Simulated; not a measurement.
# 55SiO₂–45BaO (mol %) glass: a cell of the computed structure

A 55SiO₂–45BaO (mol %) glass at 4.00 g/cm³. 107 atoms were melted at 4000 K with the pair potential of Pedone and co-workers (2006) and cooled to 300 K at 100 K/ps. After that the atoms were relaxed with PBE in the fixed cell. The frame is the periodic cell; solids at its faces reach over the edge.

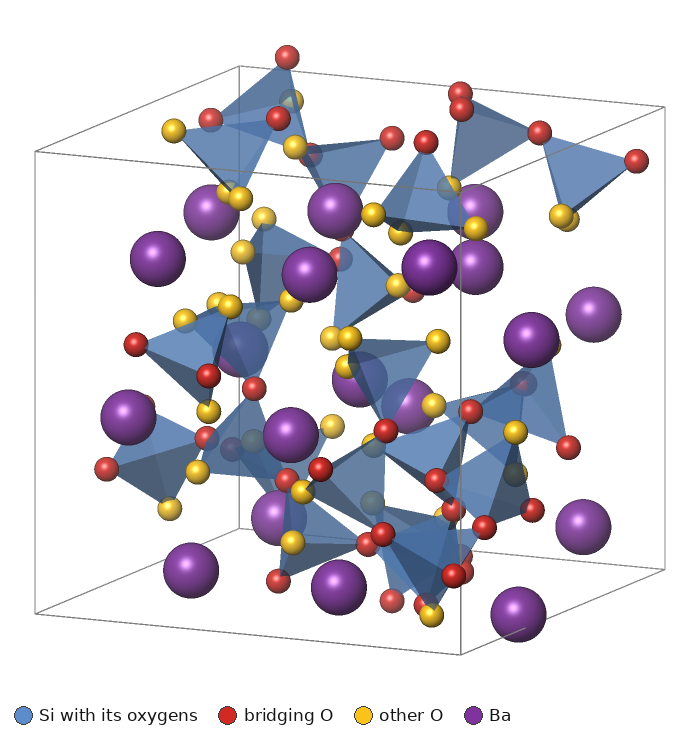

Each solid has a Si atom inside and that atom's oxygens at its corners. 27 of the 65 oxygens (red) bridge: they belong to two or more such atoms. The other 38 (yellow) don't. Neighbouring polyhedra share one corner each, never an edge. From a yellow oxygen the nearest Ba is 2.6 Å away on average, from a red one 3.1 Å: Ba sits where the network is cut.

The run (relaxation of atoms, PBE, Ba19Si23O65, 107 atoms, k-mesh 1×1×1, cutoff 420 eV) took 3 min on 4 threads of Arm Neoverse V2, shared host.
